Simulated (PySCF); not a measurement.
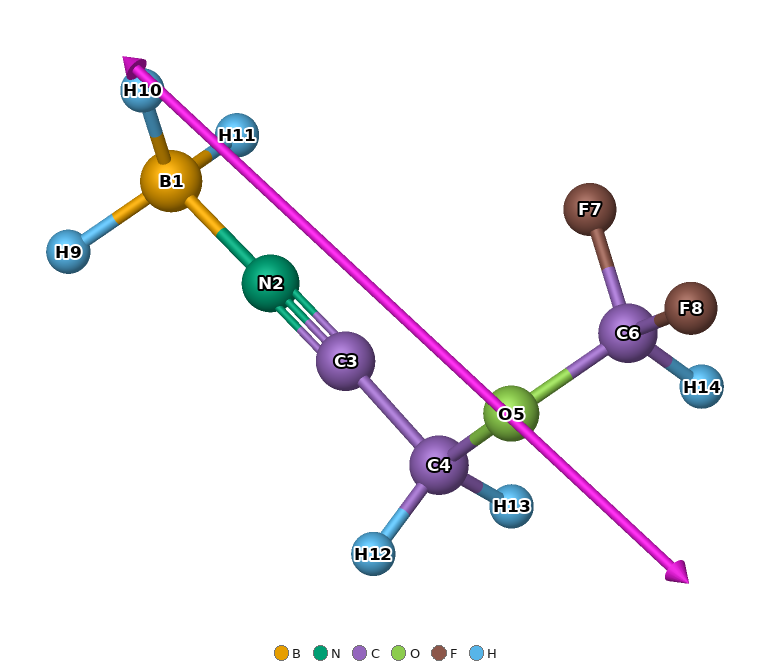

The double arrow shows the direction of the transition dipole to excited singlet state 4 (its length means nothing). The geometry was computed by an optimisation with PBE0-D3(BJ)/def2-SVP. No frequency run is at hand to confirm it as a minimum. Level of theory: TDDFT PBE0/def2-SVPD, vertical, gas phase, core orbitals frozen in the response (PySCF 2.14.0).

How is the transition polarised?

Answer. Nearly parallel to the B1–N2 bond.

Give its energy, strength and character.

Answer. 6.55 eV (189 nm), oscillator strength 0.62, mainly HOMO → LUMO+1 (weight 0.66); transition dipole 4.98 D.

Timing: the TDDFT PBE0/def2-SVPD run behind this (14 atoms in its input) needed 28 s of wall time on one thread of AMD EPYC 9R14, with a peak memory of 0.93 GiB. The host was shared with other jobs, which can slow a run.
